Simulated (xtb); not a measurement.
**Energy and gradient calculation of C4H8Al (charge +1)**

C4H8Al, charge +1, SMILES C=C[C+](C)[AlH2], computed with GFN2-xTB (xtb 6.7.1).

The geometry was optimised with GFN2-xTB.

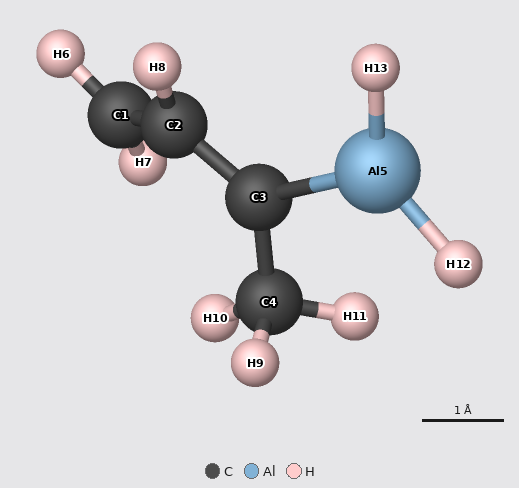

*The input geometry (ball-and-stick view, seen at a tilt; atoms are numbered from 1 in the order of the input). Sticks mark near contacts.*

Bond lengths as drawn: Al–C 2.08 Å, Al–H 1.53 Å, C–C 1.35 to 1.45 Å and C–H 1.08 to 1.10 Å.

## Results in brief

| quantity | value |
| --- | --- |
| outcome | converged |
| electrons treated | 26 |
| total energy | −13.176068 hartree |
| dispersion energy | −0.006151 hartree |
| basis functions | 34 |
| largest force | 0.002 eV/Å |
| HOMO | −15.53 eV |
| LUMO | −14.67 eV |
| hardware | 1 thread of Intel Xeon @ 2.70GHz, 189 GiB of memory available, shared host |
| peak memory | 0.072 GiB |

Settings chosen away from the usual ones: method = gfn2-xtb; task = gradient; x = {"accuracy": 100}; geo = {"prev": "A"}. These settings are looser than, or depart from, a standard set-up, so the numbers are not reference values for this system.

## Input (mol.xyz)
```
13

C     -1.73915     0.67556    -1.20747
C     -1.19575     0.37726    -0.00415
C      0.12538    -0.06289     0.21412
C      0.87602    -0.84747    -0.74205
Al     1.17093     0.24360     1.98993
H     -2.74037     1.06995    -1.28614
H     -1.17054     0.62711    -2.12435
H     -1.76995     0.59753     0.89604
H      1.00217    -1.85047    -0.29930
H      0.43492    -0.96270    -1.73197
H      1.91790    -0.49004    -0.77455
H      2.58292    -0.34527     1.90276
H      0.50553     0.96783     3.16712
```

## File xtb.inp
```
$chrg 1
$spin 0
$end
```

Command:
```bash
xtb mol.xyz --grad --acc 100 -I xtb.inp --gfn2 > xtb.out 2> xtb.err
```

## What the program printed
```
* xtb version 6.7.1
   ID    Z sym.   atoms
    1    6 C      1-4
    2   13 Al     5
    3    1 H      6-13

           -------------------------------------------------
          |                Calculation Setup                |
           -------------------------------------------------

          program call               : xtb mol.xyz --grad --acc 100 -I xtb.inp --gfn2
          coordinate file            : mol.xyz
          omp threads                :                     1

           -------------------------------------------------
          |                 G F N 2 - x T B                 |
           -------------------------------------------------

      * Hamiltonian:
        H0-scaling (s, p, d)           1.850000    2.230000    2.230000
        zeta-weighting                 0.500000
      * Dispersion:
        s8                             2.700000
        a1                             0.520000
        a2                             5.000000
        s9                             5.000000
      * Repulsion:
        kExp                           1.500000    1.000000
        rExp                           1.000000
      * Coulomb:
        alpha                          2.000000
        third order                    shell-resolved
        anisotropic                    true
        a3                             3.000000
        a5                             4.000000
        cn-shift                       1.200000
        cn-exp                         4.000000
        max-rad                        5.000000

          ...................................................
          :                      SETUP                      :
          :.................................................:
          :  # basis functions                  34          :
          :  # atomic orbitals                  33          :
          :  # shells                           19          :
          :  # electrons                        26          :
          :  max. iterations                   250          :
          :  Hamiltonian                  GFN2-xTB          :
          :  restarted?                      false          :
          :  GBSA solvation                  false          :
          :  PC potential                    false          :
          :  electronic temp.          300.0000000     K    :
          :  accuracy                  100.0000000          :
          :  -> integral cutoff          0.2000000E+02      :
          :  -> integral neglect         0.1000000E-05      :
          :  -> SCF convergence          0.1000000E-03 Eh   :
          :  -> wf. convergence          0.1000000E-01 e    :
          :  Broyden damping             0.4000000          :
          :  net charge                          1          :
          :  unpaired electrons                  0          :
          ...................................................

 iter      E             dE          RMSdq      gap      omega  full diag
   1    -13.3107802 -0.133108E+02  0.163E+01    1.92       0.0  T
   2    -13.3763861 -0.656059E-01  0.977E+00    1.35       1.0  T
   3    -13.3436963  0.326898E-01  0.438E+00    1.33       1.0  T
   4    -13.3702159 -0.265197E-01  0.157E+00    0.52       1.0  T
   5    -13.3829787 -0.127628E-01  0.958E-01    0.67       1.0  T
   6    -13.3916439 -0.866515E-02  0.391E-01    0.82       1.0  T
   7    -13.3916675 -0.236499E-04  0.171E-01    0.82       1.0  T
   8    -13.3918040 -0.136475E-03  0.714E-02    0.85       1.0  T
   9    -13.3918044 -0.398220E-06  0.353E-02    0.86       1.0  T
  10    -13.3918072 -0.274960E-05  0.663E-03    0.86       4.2  T

   *** convergence criteria satisfied after 10 iterations ***

         #    Occupation            Energy/Eh            Energy/eV
      -------------------------------------------------------------
         1        2.0000           -0.8456238             -23.0106
       ...           ...                  ...                  ...
         7        2.0000           -0.6937918             -18.8790
         8        2.0000           -0.6767188             -18.4145
         9        2.0000           -0.6573852             -17.8884
        10        2.0000           -0.6406728             -17.4336
        11        2.0000           -0.6321152             -17.2007
        12        2.0000           -0.5888333             -16.0230
        13        2.0000           -0.5706252             -15.5275 (HOMO)
        14        0.0000           -0.5391750             -14.6717 (LUMO)
        15                         -0.4080444             -11.1035
        16                         -0.3911829             -10.6446
        17                         -0.3712480             -10.1022
        18                         -0.3633868              -9.8883
       ...                                ...                  ...
        33                          0.7750538              21.0903
      -------------------------------------------------------------
                  HL-Gap            0.0314502 Eh            0.8558 eV
             Fermi-level           -0.5549001 Eh          -15.0996 eV

 SCC (total)                   0 d,  0 h,  0 min,  0.013 sec
 SCC setup                      ...        0 min,  0.000 sec (  1.075%)
 Dispersion                     ...        0 min,  0.000 sec (  0.779%)
 classical contributions        ...        0 min,  0.000 sec (  0.245%)
 integral evaluation            ...        0 min,  0.002 sec ( 16.328%)
 iterations                     ...        0 min,  0.007 sec ( 48.828%)
 molecular gradient             ...        0 min,  0.004 sec ( 30.879%)
 printout                       ...        0 min,  0.000 sec (  1.735%)

         :::::::::::::::::::::::::::::::::::::::::::::::::::::
         ::                     SUMMARY                     ::
         :::::::::::::::::::::::::::::::::::::::::::::::::::::
         :: total energy             -13.176067868151 Eh    ::
         :: gradient norm              0.000064484725 Eh/a0 ::
         :: HOMO-LUMO gap              0.855802645788 eV    ::
         ::.................................................::
         :: SCC energy               -13.391797418355 Eh    ::
         :: -> isotropic ES            0.113860167805 Eh    ::
         :: -> anisotropic ES         -0.016055682687 Eh    ::
         :: -> anisotropic XC          0.003916625804 Eh    ::
         :: -> dispersion             -0.006150548014 Eh    ::
         :: repulsion energy           0.215729550205 Eh    ::
         :: add. restraining           0.000000000000 Eh    ::
         :: total charge               1.000000000000 e     ::
         :::::::::::::::::::::::::::::::::::::::::::::::::::::

           -------------------------------------------------
          |                Property Printout                |
           -------------------------------------------------

    * Orbital Energies and Occupations

         #    Occupation            Energy/Eh            Energy/eV
      -------------------------------------------------------------
         1        2.0000           -0.8456238             -23.0106
         2        2.0000           -0.8173748             -22.2419
         3        2.0000           -0.7843973             -21.3445
         4        2.0000           -0.7347855             -19.9945
         5        2.0000           -0.7198308             -19.5876
         6        2.0000           -0.6950946             -18.9145
         7        2.0000           -0.6937918             -18.8790
         8        2.0000           -0.6767188             -18.4145
         9        2.0000           -0.6573852             -17.8884
        10        2.0000           -0.6406728             -17.4336
        11        2.0000           -0.6321152             -17.2007
        12        2.0000           -0.5888333             -16.0230
        13        2.0000           -0.5706252             -15.5275 (HOMO)
        14        0.0000           -0.5391750             -14.6717 (LUMO)
        15                         -0.4080444             -11.1035
        16                         -0.3911829             -10.6446
        17                         -0.3712480             -10.1022
        18                         -0.3633868              -9.8883
        19                         -0.3208224              -8.7300
        20                         -0.3196601              -8.6984
        21                         -0.2609189              -7.1000
        22                         -0.0595124              -1.6194
        23                         -0.0469624              -1.2779
        24                         -0.0268385              -0.7303
       ...                                ...                  ...
        33                          0.7750538              21.0903
      -------------------------------------------------------------
                  HL-Gap            0.0314502 Eh            0.8558 eV
             Fermi-level           -0.5549001 Eh          -15.0996 eV

     #   Z          covCN         q      C6AA      α(0)
     1   6 C        2.839    -0.013    28.323     8.722
     2   6 C        2.893    -0.000    28.031     8.680
     3   6 C        2.784     0.002    27.969     8.663
     4   6 C        3.777    -0.128    22.979     6.830
     5  13 Al       2.615     0.444    92.405    19.642
     6   1 H        0.926     0.130     1.534     1.937
     7   1 H        0.926     0.120     1.613     1.986
     8   1 H        0.924     0.126     1.562     1.955
     9   1 H        0.923     0.184     1.182     1.700
    10   1 H        0.925     0.117     1.634     1.999
    11   1 H        0.923     0.164     1.299     1.783
    12   1 H        0.884    -0.087     5.152     3.553
    13   1 H        0.884    -0.060     4.368     3.272

 Mol. C6AA /au·bohr⁶  :       1728.706777
 Mol. C8AA /au·bohr⁸  :      59089.815307
 Mol. α(0) /au        :         70.720052

Wiberg/Mayer (AO) data.
largest (>0.10) Wiberg bond orders for each atom

 ---------------------------------------------------------------------------
     #   Z sym  total        # sym  WBO       # sym  WBO       # sym  WBO
 ---------------------------------------------------------------------------
     1   6 C    3.900 --     2 C    1.673     6 H    0.964     7 H    0.960
                             3 C    0.164
     2   6 C    3.986 --     1 C    1.673     3 C    1.310     8 H    0.909
     3   6 C    3.650 --     2 C    1.310     4 C    1.199     5 Al   0.777
                             1 C    0.164
     4   6 C    3.986 --     3 C    1.199    10 H    0.952    11 H    0.865
                             9 H    0.819
     5  13 Al   2.846 --    13 H    0.913    12 H    0.910     3 C    0.777
     6   1 H    0.983 --     1 C    0.964
     7   1 H    0.986 --     1 C    0.960
     8   1 H    0.984 --     2 C    0.909
     9   1 H    0.966 --     4 C    0.819
    10   1 H    0.986 --     4 C    0.952
    11   1 H    0.973 --     4 C    0.865
    12   1 H    0.991 --     5 Al   0.910
    13   1 H    0.996 --     5 Al   0.913
 ---------------------------------------------------------------------------

Topologies differ in total number of bonds
Writing topology from bond orders to xtbtopo.mol

molecular dipole:
                 x           y           z       tot (Debye)
 q only:        0.009      -0.123      -0.109
   full:       -0.073      -0.129      -0.201       0.634
molecular quadrupole (traceless):
                xx          xy          yy          xz          yz          zz
 q only:        2.662      -4.627      -4.521       3.931       0.571       1.859
  q+dip:        3.302      -6.133      -6.165       3.668       1.022       2.863
   full:        0.861      -2.122      -1.584       4.058      -2.009       0.724

           -------------------------------------------------
          | TOTAL ENERGY              -13.176067868151 Eh   |
          | GRADIENT NORM               0.000064484725 Eh/α |
          | HOMO-LUMO GAP               0.855802645788 eV   |
           -------------------------------------------------

------------------------------------------------------------------------
------------------------------------------------------------------------
 total:
 *  cpu-time:     0 d,  0 h,  0 min,  0.037 sec
 * ratio c/w:     0.978 speedup
 SCF:
 *  cpu-time:     0 d,  0 h,  0 min,  0.013 sec
 * ratio c/w:     0.978 speedup
```

## Standard error
```
normal termination of xtb
```
